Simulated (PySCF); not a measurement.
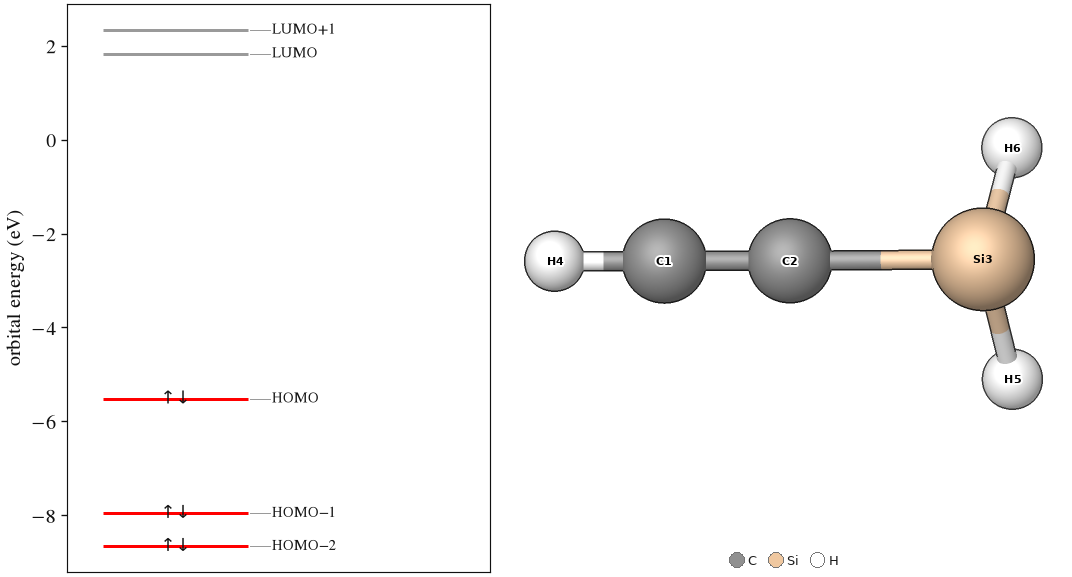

C₂H₃Si⁻, SMILES C#C[SiH2-]. Kohn-Sham orbital energies near the frontier, CAM-B3LYP/def2-SVPD (IEF-PCM dichloromethane) in PySCF, at a PBE0-D3(BJ)/def2-SVP geometry (no frequency check); empty levels in grey, levels within 0.03 eV side by side.

> Where do the frontier orbitals lie?

HOMO at −5.52 eV, LUMO at 1.83 eV, 7.35 eV apart.

> How far below the HOMO does the next level lie?

2.44 eV.

Caveats: empty levels above zero depend strongly on the basis.

Cost: the TDDFT CAM-B3LYP/def2-SVPD run behind this (6 atoms in its input) needed 4.2 s of wall time on one thread (processor not recorded).
